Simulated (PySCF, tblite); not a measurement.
# C4H7Cl2Ga: geometry, infrared bands and NMR shifts

What infrared bands and NMR shifts should C4H7Cl2Ga (`C[C]1([Ga]([Cl])[Cl])CC1`) show?

The runs use tblite 0.8.0 and PySCF 2.14.0, with density-fitted response routines of our own; the level of theory stands in each step. All values are computed, except where a source is named. Atoms are numbered from 0 throughout.

## Step 1: The starting structure

14 atoms, charge 0, multiplicity 1; geometry from: force field or distance geometry start.

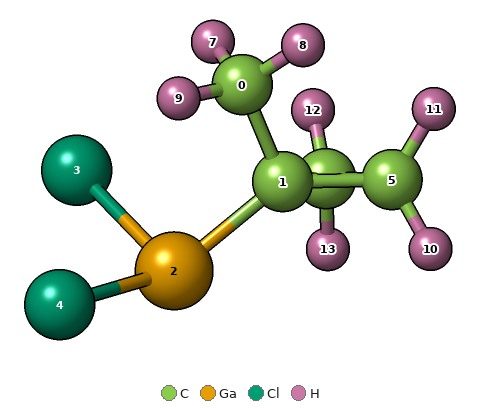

As it starts; carbon green, gallium amber, chlorine teal, hydrogen pink, atoms numbered.

## Step 2: Relaxing the molecule with GFN2-xTB

Job settings and geometry (Å):

```
{"job": {"kind": "relax", "xc": "GFN2-xTB", "basis": "xTB"}, "charge": 0, "multiplicity": 1}
C      0.141300     0.426200     1.300900
C     -0.173400     0.308600    -0.199100
Ga     1.460700     0.652400    -1.123000
Cl     2.668900    -1.246000    -0.144200
Cl     2.962700     2.238100    -0.823100
C     -1.629400     0.086600    -0.473500
C     -0.665500    -1.040600    -0.708800
H      0.507000    -0.575200     1.627300
H     -0.782600     0.722800     1.835500
H      0.979200     1.113700     1.473000
H     -2.022500     0.579100    -1.369200
H     -2.336000    -0.106600     0.376100
H     -0.592100    -1.888500    -0.001000
H     -0.519100    -1.271000    -1.793100
```

Command:

```console
OMP_NUM_THREADS=1 python probes_run.py task.json out
```

One launch serves the whole session: the jobs run in the order shown.

Output:

```text
step      E/eV     max force
  0    -611.50910    3.153
  1    -611.81039    2.176
  2    -612.09748    1.160
  3    -612.19469    1.199
  4    -612.28645    0.786
  5    -612.33763    0.752
  6    -612.38397    0.637
  7    -612.41680    0.817
  8    -612.48175    0.755
  9    -612.51550    0.436
 10    -612.53747    0.445
 11    -612.55195    0.422
 12    -612.57753    0.462
 13    -612.61294    0.761
 14    -612.65505    0.851
 15    -612.69539    0.653
 16    -612.74152    0.608
 17    -612.78725    0.595
 18    -612.83269    0.684
 19    -612.88235    0.646
 20    -612.92573    0.389
 21    -612.95055    0.329
 22    -612.96680    0.295
 23    -612.97747    0.544
 24    -612.99530    0.367
 25    -613.00968    0.225
 26    -613.01973    0.223
 27    -613.02672    0.235
 28    -613.03598    0.216
 29    -613.04561    0.235
 30    -613.05505    0.227
 31    -613.06268    0.226
 32    -613.06906    0.211
 33    -613.07375    0.142
 34    -613.07719    0.150
 35    -613.07978    0.153
 36    -613.08162    0.143
 37    -613.08309    0.133
 38    -613.08446    0.106
 39    -613.08607    0.101
 40    -613.08695    0.078
 41    -613.08764    0.085
 42    -613.08816    0.081
 43    -613.08881    0.071
 44    -613.08954    0.068
 45    -613.09026    0.069
 46    -613.09095    0.076
 47    -613.09175    0.076
 48    -613.09268    0.089
 49    -613.09363    0.087
 50    -613.09449    0.076
 51    -613.09525    0.065
 52    -613.09605    0.073
 53    -613.09692    0.073
 54    -613.09779    0.079
 55    -613.09856    0.079
 56    -613.09930    0.071
 57    -613.10011    0.073
 58    -613.10092    0.078
 59    -613.10163    0.072
 60    -613.10222    0.080
 61    -613.10283    0.066
 62    -613.10357    0.091
 63    -613.10458    0.089
 64    -613.10586    0.068
 65    -613.10658    0.067
 66    -613.10703    0.055
 67    -613.10750    0.049
 68    -613.10789    0.058
 69    -613.10825    0.057
 70    -613.10856    0.056
 71    -613.10882    0.038
 72    -613.10896    0.027
 73    -613.10911    0.029
 74    -613.10930    0.036
 75    -613.10951    0.033
 76    -613.10968    0.024
 77    -613.10979    0.025
 78    -613.10991    0.032
 79    -613.11010    0.037
 80    -613.11040    0.041
 81    -613.11073    0.034
 82    -613.11096    0.040
 83    -613.11111    0.041
 84    -613.11131    0.041
 85    -613.11174    0.065
 86    -613.11253    0.103
 87    -613.11361    0.098
 88    -613.11507    0.138
 89    -613.11661    0.097
 90    -613.11823    0.128
 91    -613.12010    0.149
 92    -613.12385    0.185
 93    -613.12691    0.177
 94    -613.12171    0.337
 95    -613.12629    0.261
 96    -613.13084    0.157
 97    -613.13324    0.120
 98    -613.13496    0.129
 99    -613.13813    0.140
100    -613.14206    0.145
101    -613.14466    0.144
102    -613.14572    0.106
103    -613.14769    0.101
104    -613.15470    0.206
105    -613.15862    0.182
106    -613.16171    0.143
107    -613.16300    0.101
108    -613.16436    0.088
109    -613.16588    0.090
110    -613.16771    0.080
111    -613.16941    0.081
112    -613.17047    0.078
113    -613.17174    0.074
114    -613.17330    0.082
115    -613.17422    0.072
116    -613.17706    0.108
117    -613.17819    0.104
118    -613.18010    0.084
119    -613.18142    0.072
120    -613.18259    0.063
121    -613.18324    0.064
122    -613.18366    0.059
123    -613.18428    0.073
124    -613.18493    0.072
125    -613.18561    0.054
126    -613.18621    0.053
127    -613.18684    0.056
128    -613.18727    0.041
129    -613.18754    0.033
130    -613.18768    0.023
131    -613.18775    0.020
132    -613.18780    0.018
133    -613.18786    0.014
134    -613.18790    0.014
135    -613.18793    0.012
136    -613.18796    0.010
137    -613.18798    0.009
```

Step by step: (not every step is listed)

| step | energy from step 0 (eV) | largest force (eV/Å) |
| --- | --- | --- |
| 0 | 0.0000 | 3.1532 |
| 1 | -0.3013 | 2.1764 |
| 2 | -0.5884 | 1.1603 |
| 3 | -0.6856 | 1.1993 |
| 4 | -0.7773 | 0.7856 |
| 5 | -0.8285 | 0.7517 |
| 6 | -0.8749 | 0.6366 |
| 7 | -0.9077 | 0.8168 |
| 8 | -0.9727 | 0.7552 |
| 20 | -1.4166 | 0.3885 |
| 32 | -1.5600 | 0.2114 |
| 44 | -1.5804 | 0.0675 |
| 56 | -1.5902 | 0.0706 |
| 68 | -1.5988 | 0.0575 |
| 80 | -1.6013 | 0.0407 |
| 92 | -1.6147 | 0.1852 |
| 104 | -1.6456 | 0.2062 |
| 116 | -1.6680 | 0.1079 |
| 128 | -1.6782 | 0.0409 |
| 132 | -1.6787 | 0.0177 |
| 133 | -1.6788 | 0.0140 |
| 134 | -1.6788 | 0.0137 |
| 135 | -1.6788 | 0.0122 |
| 136 | -1.6789 | 0.0102 |
| 137 | -1.6789 | 0.0092 |

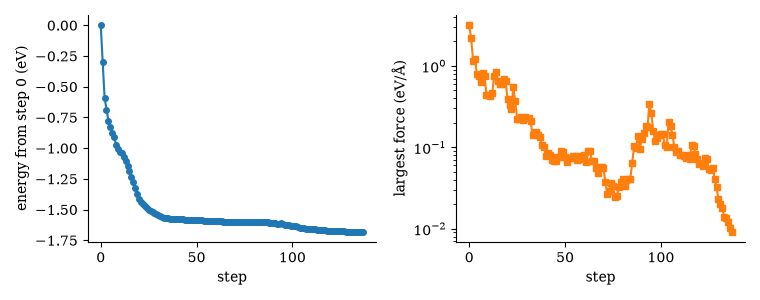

Energy and force, step by step.

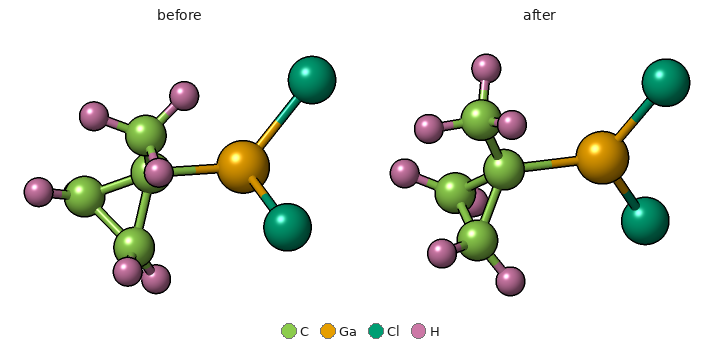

The geometry before (left) and after (right).

Close pairs (by a distance rule), those that changed most:

| bond | before (Å) | after (Å) | change (Å) |
| --- | --- | --- | --- |
| Ga2–Cl3 | 2.454 | 2.109 | -0.345 |
| C1–Ga2 | 1.908 | 2.056 | +0.148 |
| Ga2–Cl4 | 2.205 | 2.108 | -0.097 |
| C5–H11 | 1.122 | 1.081 | -0.041 |
| C6–H13 | 1.118 | 1.084 | -0.034 |
| C6–H12 | 1.107 | 1.081 | -0.026 |
| C0–C1 | 1.537 | 1.513 | -0.024 |
| C0–H7 | 1.115 | 1.092 | -0.023 |

The final coordinates are the input of the step that follows.

## Step 3: Harmonic vibrations with GFN2-xTB

Job settings and geometry (Å):

```
{"job": {"kind": "ir", "xc": "GFN2-xTB", "basis": "xTB"}, "charge": 0, "multiplicity": 1}
C     -0.083762     0.480356     1.538987
C     -0.020025     0.023811     0.097988
Ga     1.736360     0.498194    -0.860637
Cl     2.053606    -0.032739    -2.876820
Cl     3.314269     1.535874     0.075894
C     -1.267471     0.033036    -0.742147
C     -0.678114    -1.267858    -0.301756
H      0.719067     0.021597     2.119668
H     -1.037640     0.204574     1.987962
H      0.032001     1.564466     1.601705
H     -1.191024     0.287926    -1.793395
H     -2.184209     0.369688    -0.278654
H     -1.187255    -1.832848     0.466157
H     -0.206483    -1.886549    -1.057119
```

Output:

```text
mode    cm-1     km/mol
  1      24.7      0.07
  2      62.3      1.87
  3      85.1      1.80
  4     105.3      7.36
  5     145.6      0.27
  6     195.1     10.14
  7     226.5      4.78
  8     233.2      2.53
  9     338.5     42.65
 10     345.4      2.71
 11     374.0     70.16
 12     445.2      9.47
 13     796.4      3.37
 14     829.1      3.57
 15     898.7      1.89
 16     914.4      0.14
 17     952.4      1.97
 18    1046.1      6.31
 19    1065.1      0.38
 20    1088.7      7.60
 21    1093.6     22.21
 22    1137.1      0.00
 23    1177.0     43.37
 24    1343.5      0.58
 25    1401.0      5.63
 26    1422.5      4.79
 27    1469.0      9.44
 28    1469.6      6.40
 29    1477.2      1.88
 30    2975.8     16.75
 31    2984.5     19.09
 32    3004.3     37.59
 33    3024.2      6.56
 34    3030.0     19.00
 35    3071.3     14.12
 36    3080.5     48.30
```

The strongest bands and the atoms that carry them (share of the mass-weighted mode):

| cm⁻¹ | km/mol | atoms |
| --- | --- | --- |
| 338 | 42.6 | Cl3 34 %, Cl4 29 %, Ga2 21 % |
| 374 | 70.2 | Ga2 43 %, Cl4 30 %, Cl3 27 % |
| 1094 | 22.2 | C5 22 %, C6 22 %, C1 12 % |
| 1177 | 43.4 | C1 42 %, C0 10 % |
| 2984 | 19.1 | H7 58 %, H9 37 % |
| 3004 | 37.6 | H8 93 % |
| 3030 | 19.0 | H13 49 %, H10 40 % |
| 3080 | 48.3 | H12 54 %, H11 35 % |

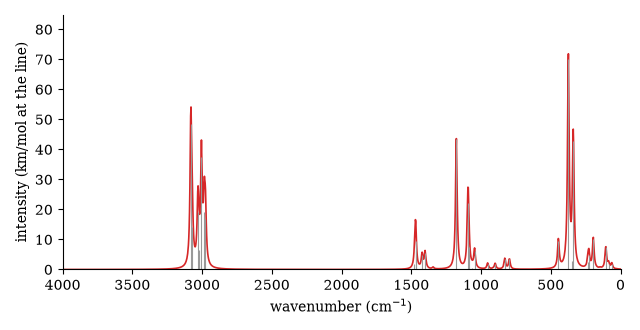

The infrared spectrum from these modes, unscaled. Lines are broadened to a width of 14 cm⁻¹ (Lorentzian).

## Step 4: NMR shieldings: PBE0/pcSseg-1

Same as in step 3 but for these lines:

```diff
@@ -1,2 +1,2 @@
-{"job": {"kind": "ir", "xc": "GFN2-xTB", "basis": "xTB"}, "charge": 0, "multiplicity": 1}
+{"job": {"kind": "nmr", "xc": "PBE0", "basis": "pcSseg-1"}, "charge": 0, "multiplicity": 1}
 C     -0.083762     0.480356     1.538987
```

Method: GIAO PBE0/pcSseg-1 NMR shielding, non-relativistic, gas phase.

Output:

```text
coarse grid: 58072 points
cycle   1  E = -3000.8407076274  dE =  2.380e-01  |g| = 1.096e+00  |ddm| = 3.578e+00
cycle   2  E = -3000.7183696317  dE =  1.223e-01  |g| = 1.409e+00  |ddm| = 1.675e+00
cycle   3  E = -3000.9763914863  dE = -2.580e-01  |g| = 9.101e-02  |ddm| = 1.122e+00
cycle   4  E = -3000.9778933258  dE = -1.502e-03  |g| = 3.409e-02  |ddm| = 1.370e-01
cycle   5  E = -3000.9781859701  dE = -2.926e-04  |g| = 7.074e-03  |ddm| = 4.031e-02
cycle   6  E = -3000.9781964281  dE = -1.046e-05  |g| = 2.668e-03  |ddm| = 9.101e-03
cycle   7  E = -3000.9781982294  dE = -1.801e-06  |g| = 6.932e-04  |ddm| = 3.404e-03
final grid: 119224 points
cycle   8  E = -3000.9781906510  dE =  5.380e-08  |g| = 9.744e-04  |ddm| = 2.568e-03
cycle   9  E = -3000.9781903637  dE =  2.872e-07  |g| = 1.432e-03  |ddm| = 2.491e-03
cycle  10  E = -3000.9781908927  dE = -5.290e-07  |g| = 1.107e-04  |ddm| = 1.494e-03
cycle  11  E = -3000.9781908956  dE = -2.874e-09  |g| = 1.034e-05  |ddm| = 1.034e-04
cycle  12  E = -3000.9781908956  dE = -2.547e-11  |g| = 3.426e-06  |ddm| = 1.281e-05
converged SCF energy = -3000.9781908956

GIAO shielding tensors (ppm)
atom      isotropic    diamagn.    paramagn.     s11        s22        s33       span
  0 C      160.992     244.813     -83.820    138.130    157.314    187.533     49.402
  1 C      158.928     257.180     -98.252    112.207    145.888    218.690    106.483
  2 Ga    1312.664    2639.253   -1326.589   1168.774   1286.467   1482.749    313.976
  3 Cl     894.694    1148.813    -254.119    686.718    991.315   1006.049    319.332
  4 Cl     866.252    1148.472    -282.220    643.346    966.500    988.911    345.564
  5 C      176.511     251.494     -74.983    139.081    176.562    213.891     74.809
  6 C      176.623     251.487     -74.864    139.275    176.616    213.979     74.703
  7 H       29.644      29.566       0.078     24.682     27.868     36.383     11.701
  8 H       31.409      30.299       1.110     26.176     28.670     39.381     13.205
  9 H       29.634      29.558       0.076     24.621     27.926     36.354     11.733
 10 H       30.791      31.319      -0.528     23.330     29.843     39.199     15.869
 11 H       31.320      31.613      -0.292     25.288     27.725     40.948     15.660
 12 H       31.328      31.620      -0.292     25.294     27.733     40.959     15.665
 13 H       30.794      31.320      -0.526     23.339     29.837     39.207     15.869
```

Run time: 1.9 min. Hardware: 1 thread of Intel Xeon at 2.50GHz, shared host; peak memory 0.99 GiB.

The references, computed at this level on geometries of the same kind, shield at (ppm): ¹H TMS 31.72, ¹³C TMS 186.9, ³⁵Cl HCl 950. Their shielding less the atom's gives the shift. The references are single molecules in the gas phase. Atoms listed in one row are averaged.

| atoms | environment | σ (ppm) | δ (ppm) |
| --- | --- | --- | --- |
| C1 | three-membered-ring carbon | 158.9 | 28.0 |
| C0 | methyl carbon | 161.0 | 25.9 |
| C5, C6 | three-membered-ring carbon | 176.6 | 10.4 |
| H7, H8, H9 | hydrogen on a methyl carbon | 30.23 | 1.49 |
| H10, H13 | hydrogen on a three-membered-ring carbon | 30.79 | 0.92 |
| H11, H12 | hydrogen on a three-membered-ring carbon | 31.32 | 0.39 |
| Ga2 | Ga bonded to C, 2 Cl | 1313 | – |
| Cl3, Cl4 | chlorine bonded to Ga | 880 | 69 |

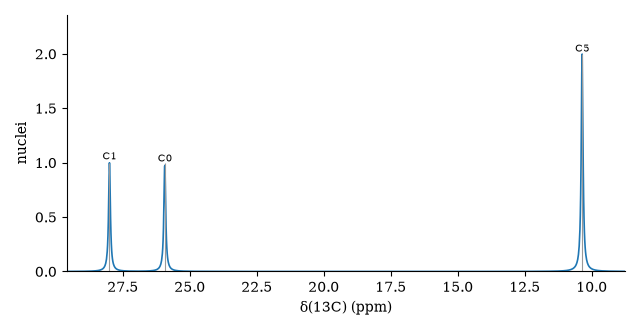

¹³C lines at the computed shifts, without couplings. Lines are broadened to a width of 0.08 ppm (Lorentzian).

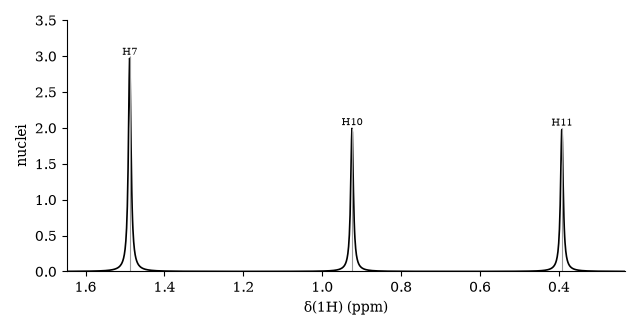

¹H lines at the computed shifts, without couplings. Lines are broadened to a width of 0.01 ppm (Lorentzian).

Charges from the same density, by scheme (e):

| atoms | Mulliken | IAO | Hirshfeld | ESP fit |
| --- | --- | --- | --- | --- |
| C0 | -0.13 | -0.40 | -0.12 | -0.68 |
| C1 | -0.81 | -0.22 | -0.08 | 0.21 |
| Ga2 | 1.07 | 0.75 | 0.47 | 0.54 |
| Cl3, Cl4 | -0.37 | -0.30 | -0.20 | -0.26 |
| C5, C6 | -0.14 | -0.28 | -0.09 | -0.31 |

Hirshfeld charges:

C0 -0.12; C1 -0.08; Ga2 0.47; Cl3 -0.19; Cl4 -0.20; C5 -0.09; C6 -0.09; H7 0.04; H8 0.05; H9 0.04; H10 0.04; H11 0.05; H12 0.05; H13 0.04

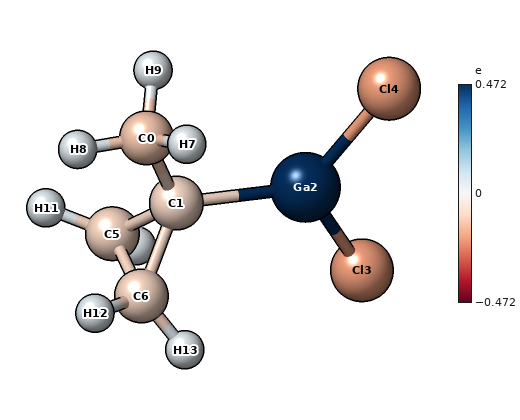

Hirshfeld charges, as colours on the atoms.

Mayer bond orders: C0–C1 1.05, C1–Ga2 0.76, Ga2–Cl3 0.95, Ga2–Cl4 0.97, C1–C5 0.92, C5–C6 0.96, C6–C1 0.92.

Ring of atoms C1, C5, C6: NICS(0) -42.7, NICS(1) -8.8, NICS(1)zz -24.3 ppm (means of both faces).

In rings of three or four atoms NICS is ruled by the nearby σ bonds, so it says little on aromaticity.

The fields below are evaluated on a grid from the run's orbitals.

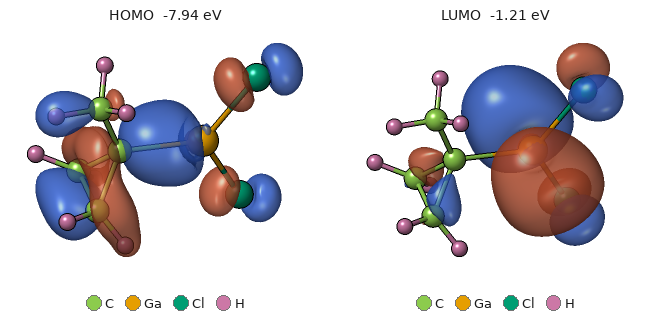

PBE0/pcSseg-1 orbitals near the gap, drawn at the value that encloses 70 % of each; the two colours are the two signs.

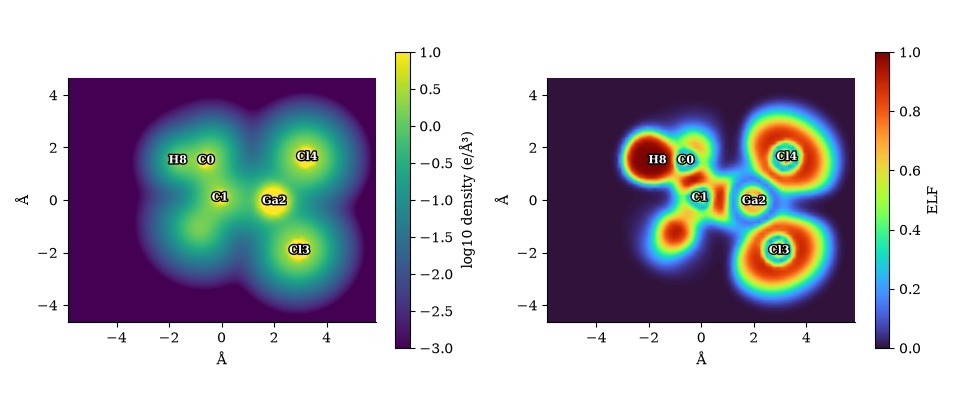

Density (left) and ELF (right) in a plane through or near 6 of the atoms.

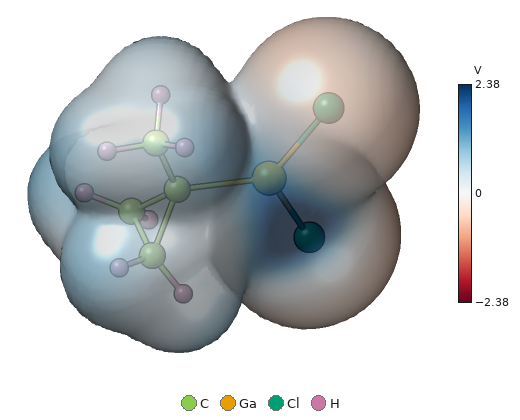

Electrostatic potential on the surface of density 0.002 e/bohr³; red is low, blue high. It runs from -0.63 V near Cl3 to 2.38 V near Ga2.

## Step 5: Summary of results

| quantity | value |
| --- | --- |
| strongest single infrared mode (GFN2-xTB) | 374 cm⁻¹, 70 km/mol |
| zero-point energy (GFN2-xTB) | 61.9 kcal/mol |
| ¹³C shifts against TMS (PBE0/pcSseg-1, means over atoms taken as alike) | 28.0, 25.9, 10.4 ppm |
| ¹H shifts against TMS (PBE0/pcSseg-1, means over atoms taken as alike) | 1.49, 0.92, 0.39 ppm |
| ³⁵Cl shifts against HCl (PBE0/pcSseg-1, means over atoms taken as alike) | 69 ppm |
| shieldings of Ga (PBE0/pcSseg-1) | Ga2 1312.7 ppm |
| surface potential, least and greatest | -0.63 V and 2.38 V |

In words: The optimisation took 137 steps and gained 1.679 eV; among the close pairs (by a distance rule), Ga2–Cl3 changed most, from 2.454 to 2.109 Å. No mode is imaginary among the 36: a minimum at this level. The strongest single mode, at 374 cm⁻¹, has its largest shares on Ga2, Cl4 and Cl3 (the list is cut at 3 atoms). Unscaled tight-binding wavenumbers are off by several per cent, some by more. Its intensities can rank the bands wrongly. At PBE0/pcSseg-1: Shielding is most anisotropic at Cl3, Cl4 (span 332 ppm, paramagnetic term -268 ppm). At PBE0/pcSseg-1, counted by nearest atom on the grid, the HOMO lies on C1 25 %; Ga2 14 %, the LUMO on Ga2 62 %; Cl3, Cl4 about 10 % each. Spin-orbit coupling is left out, which matters for shieldings and couplings at and beside the heavy atoms.
